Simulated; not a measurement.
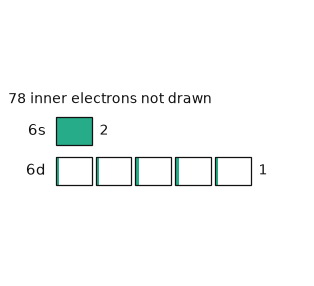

Fig. 1: The outer shells as the input fills them: a box for each of the 2l + 1 orbitals, shaded by the share of the shell that is filled, with the electron count at the right.

Atomic calculation for Pu¹³⁺

System: the plutonium ion Pu¹³⁺ in the configuration [Xe] 4f14 5d10 6s2 6d1 (high spin).
Method: scalar-relativistic Kohn-Sham, LDA (Slater exchange, Perdew-Wang correlation), spin-polarised, spherical densities, finite nucleus (the in-house radial solver).

## Input file
```
Z 94
configuration [Hg] 6d1
relativity scalar-relativistic
functional lda,pw
spin polarised
nucleus finite rms 5.8948 fm
c 137.035999084
```

Energies in input and log are in hartree, lengths in bohr (the nuclear radius in fm).

Hardware: 1 CPU thread, shared host.

## Log
```
1s      1   1.0000       -4494.92896715
2s      1   1.0000        -854.31039363
2p      1   3.0000        -706.66384476
3s      1   1.0000        -223.44928502
3p      1   3.0000        -182.65632056
3d      1   5.0000        -148.24004773
4s      1   1.0000         -63.72922608
4p      1   3.0000         -50.39072004
4d      1   5.0000         -37.32753319
4f      1   7.0000         -23.63771044
5s      1   1.0000         -20.49325560
5p      1   3.0000         -16.22628346
5d      1   5.0000         -11.77772035
6s      1   1.0000          -8.81311931
6d      1   1.0000          -5.81289970
1s      2   1.0000       -4494.92890400
2s      2   1.0000        -854.30796981
2p      2   3.0000        -706.66169431
3s      2   1.0000        -223.44791616
3p      2   3.0000        -182.65488495
3d      2   5.0000        -148.23809577
4s      2   1.0000         -63.72694421
4p      2   3.0000         -50.38841169
4d      2   5.0000         -37.32488125
4f      2   7.0000         -23.63500893
5s      2   1.0000         -20.48712145
5p      2   3.0000         -16.21986237
5d      2   5.0000         -11.76936812
6s      2   1.0000          -8.77819687
6d      2   0.0000          -5.75465267
Etot -29489.562212413624
Ekin 34944.82428138809
Encl -74232.94686131662
Eh 10265.948863644748
Exc -467.38849612984427
err 1.3659485359593903e-09
it 15
```

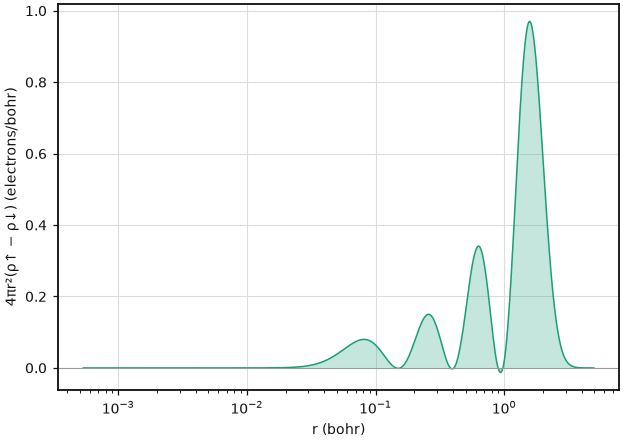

Fig. 2: The radial spin density. The curve integrates to 1 unpaired electron, held by 6d (+1). Its largest value, 0.970 electrons/bohr, lies near r = 1.6 bohr. Regions of the opposite sign are negligible.

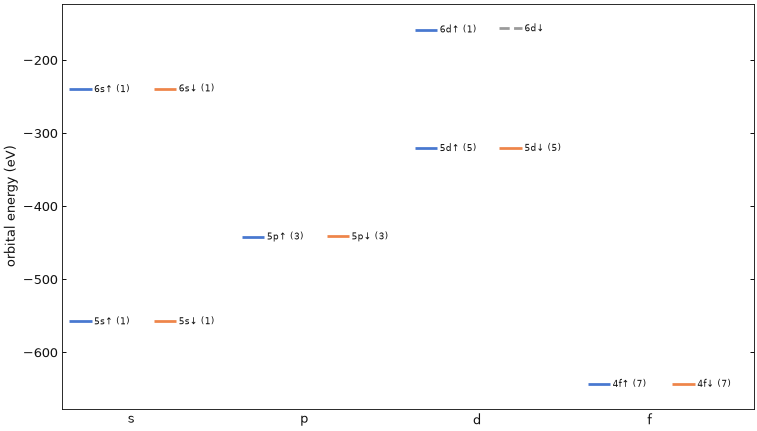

Fig. 3: The outer levels are drawn by angular momentum (occupations in brackets, up spins at the left of each column and down spins at the right, empty levels dashed). The highest occupied level is 6d up at −158.2 eV. The highest 5 occupied levels, from the top down, are 6d up (−158.2 eV), 6s down (−238.9 eV), 6s up (−239.8 eV), 5d down (−320.3 eV), 5d up (−320.5 eV). The lowest empty level drawn is 6d down at −156.6 eV. The largest exchange splitting (down less up) among the shells drawn in both spins is that of 6d, 1.58 eV.

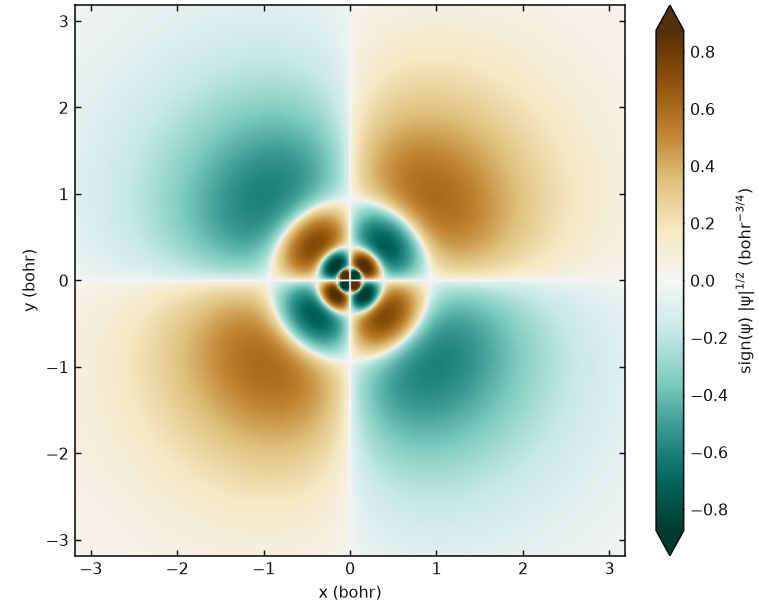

Fig. 4: The 6d(xy) orbital of down spin. In the xy plane through the nucleus, the colour gives the signed square root of ψ. The radial function comes from the spherical calculation and is multiplied by a real spherical harmonic; the overall sign is chosen so that the largest lobe of P(r) is positive; at the scalar-relativistic level it is the large component. It has the nodal planes xz and yz and 3 radial nodes, at r = 0.150, 0.393 and 0.935 bohr. The outermost maximum of P² lies at 1.57 bohr, ⟨r⟩ = 1.60 bohr, 90 % of the charge lies within 2.24 bohr, and the eigenvalue is −156.6 eV (the orbital is empty).

## Summary

```tsv
quantity	value
outcome	converged
total energy	−29489.5622 hartree
kinetic energy	34944.8243 hartree
electron–nucleus energy	−74232.9469 hartree
Hartree energy	10265.9489 hartree
exchange–correlation energy	−467.388496 hartree
radius at density 0.001 e/bohr³	2.67 bohr
SCF iterations	15
```

Timing: the run behind this needed 0.25 s (wall time) on one thread (processor not recorded).
